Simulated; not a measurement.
# Layer-resolved density of states of NO on blue phosphorene, hollow site

The density of states of NO on blue phosphorene, hollow site, projected onto the atoms of each layer (PBE-D4, 6 × 6 k-points in the plane). Symbols along the top name the layers, the dashed line is the valence edge. The brightest or darkest 1 % of values share one colour.

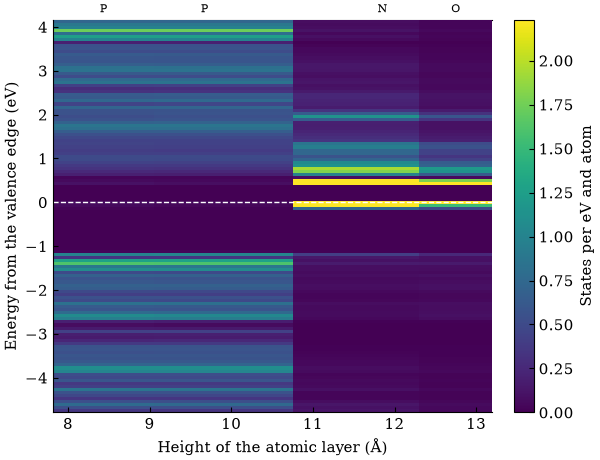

On this mesh of k-points the gap is 0.35 eV, and no layer has states in it. In the top 1 eV of the valence band the N layer at 11.9 Å has the most states per atom (0.46 per eV), in the lowest 1 eV of the conduction band the N layer at 11.9 Å (1.24).

Values given without a source come from calculations.

The run (SCF and DOS, PBE-D4, spin-polarised, P18NO, 20 atoms, k-mesh 6×6×1, cutoff 420 eV) took 4.4 min on 4 threads of Arm Neoverse V1, shared host.
